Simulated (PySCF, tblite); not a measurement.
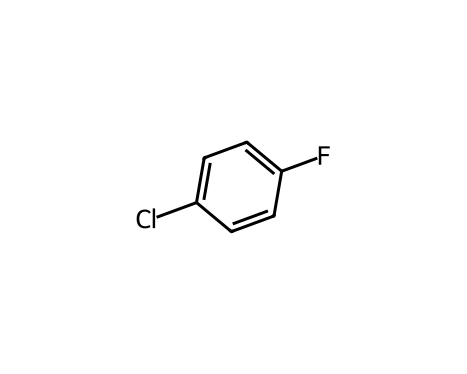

Skeletal drawing of a molecule.

Write the SMILES.

Answer. Fc1ccc(Cl)cc1

What is the molecular formula?

Answer. C6H4ClF.

An optimisation with GFN2-xTB gave a structure of which point group?

Answer. C2v.

The parts below concern this one geometry. Atoms keep their numbers from picture to picture. The geometry was computed by an optimisation with GFN2-xTB. A GFN2-xTB frequency run at this geometry shows a minimum.

Ring current

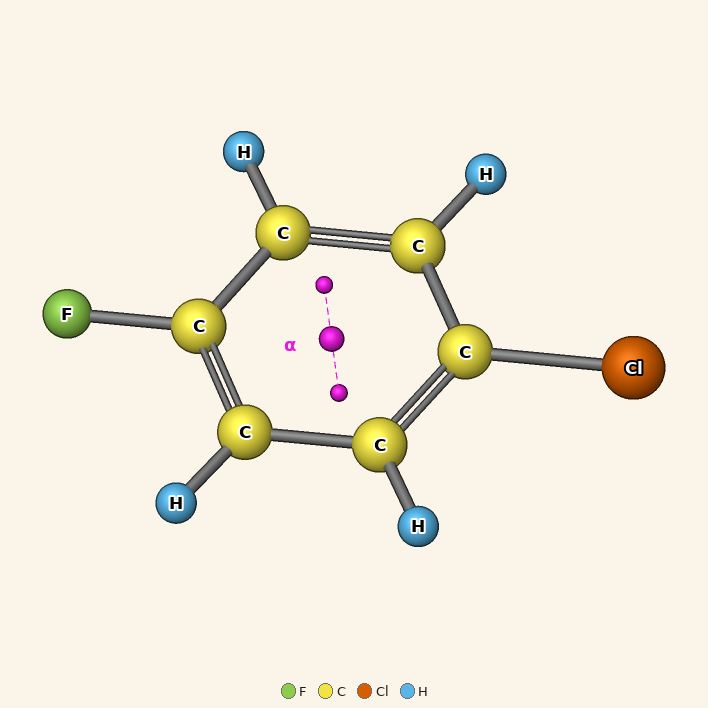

The small points mark where nucleus-independent chemical shifts (NICS) were computed: at the centre of each lettered ring and 1 Å above and below it. A GFN2-xTB frequency run at this geometry shows a minimum. Properties computed with GIAO PBE0/pcSseg-1 NMR shielding, non-relativistic, gas phase (PySCF 2.14.0).

Give NICS(0), NICS(1) and the out-of-plane component NICS(1)zz for each ring (means of the two sides).

```tsv
ring	members	NICS(0)	NICS(1)	NICS(1)zz
α	C6	−10.6	−11.1	−26.7
```

Values in ppm.

What do the values say about the ring currents?

Answer. Ring α: diatropic, as in an aromatic ring. NICS is one index among several.

Electronic properties

A GFN2-xTB frequency run at this geometry shows a minimum. Level of theory: PBE0/pcSseg-1, gas phase (PySCF 2.14.0).

Give the HOMO energy (Kohn–Sham orbital) at this level.

Answer. −7.19 eV.

Give the LUMO energy (Kohn–Sham orbital) at this level.

Answer. −0.89 eV.

Estimate the dipole moment.

Answer. 0.18 D.

NMR shielding

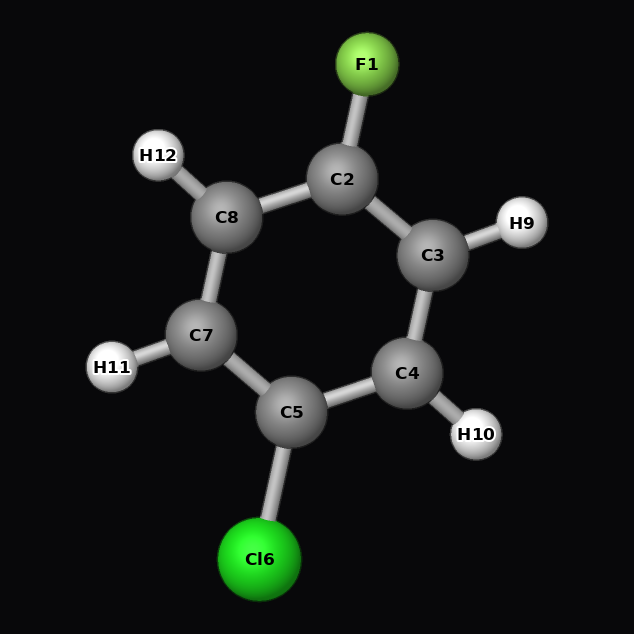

A GFN2-xTB frequency run at this geometry shows a minimum. Level of theory: GIAO PBE0/pcSseg-1 NMR shielding, non-relativistic, gas phase (PySCF 2.14.0). Principal shieldings σ11 ≤ σ22 ≤ σ33, span Ω = σ33 − σ11, skew κ = 3(σiso − σ22)/Ω.

Give the shielding tensors of the Cl atoms.

```json
{"atom": "Cl6", "σ11": "549.2", "σ22": "601.2", "σ33": "1012.7", "σiso": "721.1", "Ω": "463.5", "κ": "0.78"}
```

Shieldings and span in ppm.

Run time: one of the runs behind this, the PBE0/pcSseg-1 NMR shielding run (12 atoms in its input), took 32 s (wall time) on one thread (processor not recorded).
